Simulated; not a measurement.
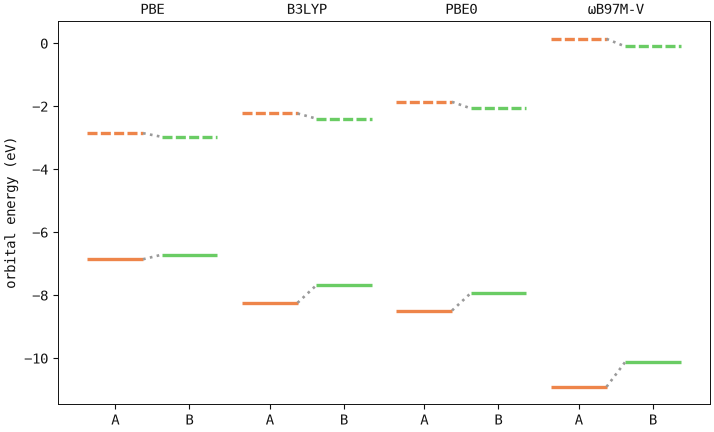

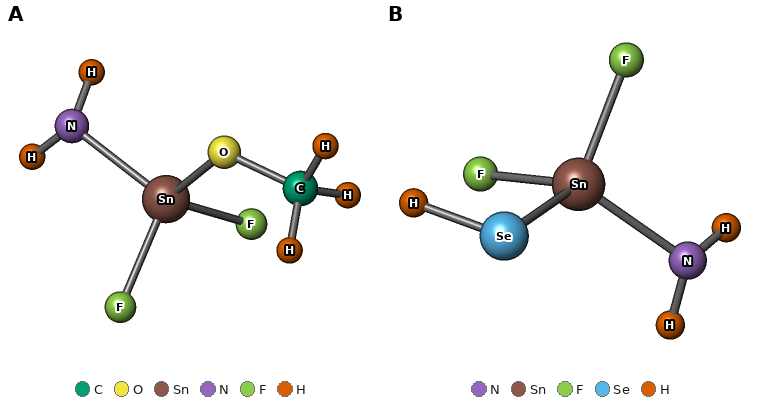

One change: A, CH₅F₂NOSn (SMILES C[O][Sn]([NH2])([F])[F]), becomes B, SnNH₃SeF₂ (SMILES [NH2][Sn]([F])([F])[SeH]). CH₃O (bound through O) on Sn is replaced by SeH. HOMO (solid) and LUMO (dashed) computed in def2-TZVPP at PBE0-D4/def2-TZVP geometries, both minima by their frequencies, gas phase. Empty levels above zero depend strongly on the basis.

What does the change do to HOMO and LUMO?

PBE: the HOMO rises by 0.14 eV, the LUMO falls by 0.11 eV, and the separation goes from 4.00 to 3.74 eV. B3LYP: the HOMO rises by 0.55 eV, the LUMO falls by 0.16 eV, and the separation goes from 6.01 to 5.30 eV. PBE0: the HOMO rises by 0.55 eV, the LUMO falls by 0.20 eV, and the separation goes from 6.62 to 5.87 eV. ωB97M-V: the HOMO rises by 0.78 eV, the LUMO falls by 0.24 eV, and the separation goes from 11.05 to 10.03 eV.

Do the functionals agree on the effect?

They agree on the direction for both levels; the HOMO shift lies between 0.14 and 0.78 eV and the LUMO shift between −0.24 and −0.11 eV, while the separations themselves differ by up to 7.0 eV between functionals.

Note: core potentials past krypton; spin-orbit coupling is left out, and with Sn it can shift these values; one conformer of each flexible molecule.
